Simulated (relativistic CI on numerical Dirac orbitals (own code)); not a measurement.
```
atom Pt  Z=78  charge=4  electrons=74
nucleus A=195  rms_radius_fm=5.4270
hamiltonian dirac-coulomb  breit=on  qed=on  c_scale=1
orbitals kli  potential=per-configuration
slater_scale 0.9
correlation none
mixing on
configurations
  [Xe] 4f14 5d6
  [He] 2s2 2p5 3s2 3p6 3d10 4s2 4p6 4d10 4f14 5s2 5p6 5d7
end
absorption L2,3 T=300 lorentz=5 gauss=1
crystal_field Td 10Dq=-22800
```

Multiplet model: relativistic Dirac–Coulomb–Breit theory, one configuration a step, Slater integrals scaled by 0.9, 300 K, Voigt broadening (Lorentzian 5 eV, Gaussian 1 eV full widths), computed with a radial Dirac CI code.

The L₂,₃ X-ray absorption spectrum that results:

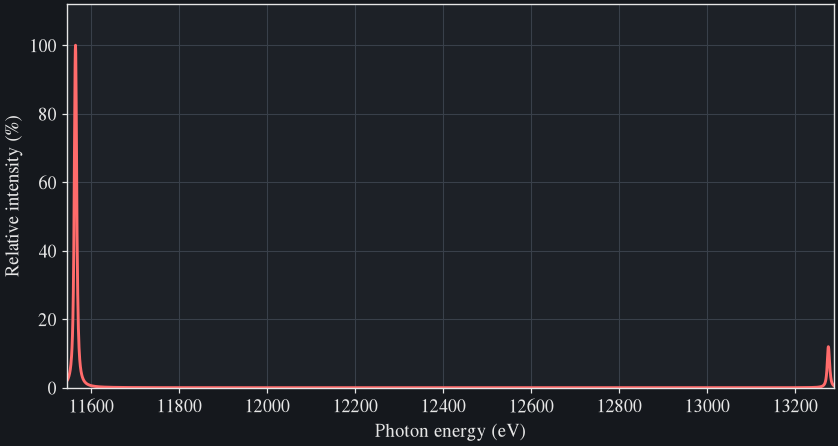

The main maxima lie at 11564.9 eV (100) and 13276.1 eV (12), heights in % of the largest; the centroid is at 11745.7 eV. The lower edge holds 0.89 of the intensity (branching ratio, edges parted at 12425 eV), and the core spin-orbit splitting of the orbitals is 1750 eV. The ground state has S = 1.35.

Known limits: free-ion energies, so absolute edge positions are off by a few eV from solids.
